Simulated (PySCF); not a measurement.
C$_{4}$H$_{12}$F$_{4}$S$_{2}$Sn (cis-Sn(SMe2)2F4)

Input file:

```
{"job": {"kind": "uv", "xc": "wB97X-D", "basis": "def2-SVPD", "ip": false, "nstates": 10}, "charge": 0, "multiplicity": 1}
Sn    -0.619009     0.024724    -0.605411
S     -0.642331    -0.067068     2.054683
C     -1.792929    -1.447921     2.225227
C     -1.729772     1.350013     2.318614
H     -2.655554    -1.269873     1.569503
H     -2.088823    -1.553755     3.277367
H     -1.254131    -2.336754     1.874884
H     -2.597907     1.256072     1.652789
H     -2.023090     1.398508     3.375680
H     -1.150502     2.234950     2.028097
F     -0.462514     0.096072    -2.547876
S      2.041889    -0.018945    -0.665380
C      2.266980     1.424064    -1.727235
C      2.219643    -1.373873    -1.845510
H      1.590978     1.336263    -2.588111
H      3.318914     1.496210    -2.033858
H      1.969960     2.292038    -1.126098
H      1.550678    -1.189194    -2.696464
H      3.269647    -1.457702    -2.155668
H      1.889331    -2.278271    -1.320081
F     -2.559458     0.055950    -0.419114
F     -0.303356     1.934040    -0.260669
F     -0.381384    -1.915886    -0.407110
```

Launched as:

```sh
OMP_NUM_THREADS=2 python probes_run.py task.json out
```

Geometry: PBE0-D3(BJ)/def2-SVP; core potentials replace the inner electrons of Sn.

Level of theory: PySCF 2.14.0, wB97X-D/def2-SVPD, SCF density, gas phase, scalar-relativistic core potentials on the heavy atoms.

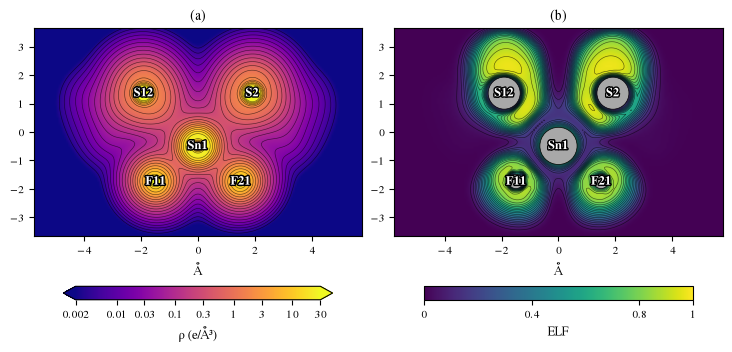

Figure 1. (a) electron density; (b) electron localisation function on the plane of atoms S2, Sn1 and F11. Grey discs cover the atomic cores in the ELF map.

Describe what can be read from this map.

Answer. The section cuts through Sn, S and F sites.
Sn–F (1.95 Å): ρ at the midpoint is about 0.71 e/Å³; the ELF peaks at about 0.80 in the valence shell of F, 0.6 Å from its nucleus, and drops to about 0.10 between the two atoms.
Sn–S (2.66 Å): the density is about 0.37 e/Å³ at the midpoint; the ELF peaks at about 0.95 in the valence shell of S, 0.9 Å from its nucleus, and drops to about 0.15 between the two atoms.
The ELF also peaks beside F11, F21, S12 and S2, away from the bonds: lone-pair regions.

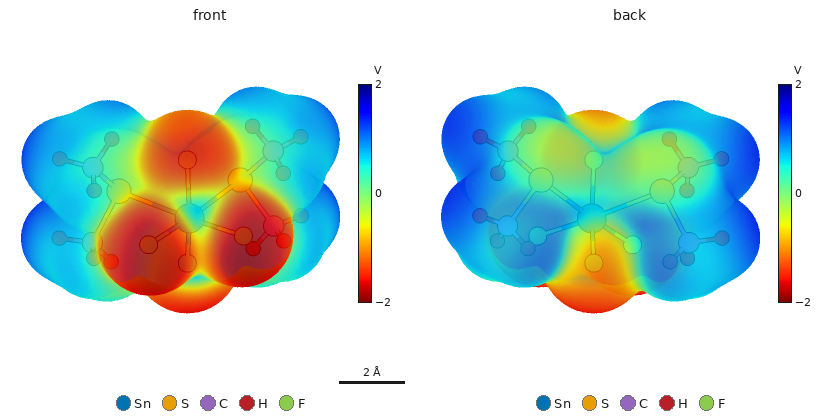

Figure 2. The electrostatic potential painted on the density surface at 0.002 e/bohr³, seen from the front and from behind; red is negative and blue positive.

Describe the electrostatic potential map.

Answer. The most negative region (about −1.8 V, or −42 kcal/mol for a unit charge) lies over F11 and F21, the most positive (about +1.3 V, or +30 kcal/mol for a unit charge) over H6, H9, H16 and H19.

What dipole moment does the calculation give?

Answer. Its dipole moment is 5.04 D.

The TDDFT wB97X-D/def2-SVPD run behind this (23 atoms in its input) took 1.9 min of wall time on 2 threads of Intel Xeon 6975P-C, with a peak memory of 2.7 GiB. The host was shared with other jobs.
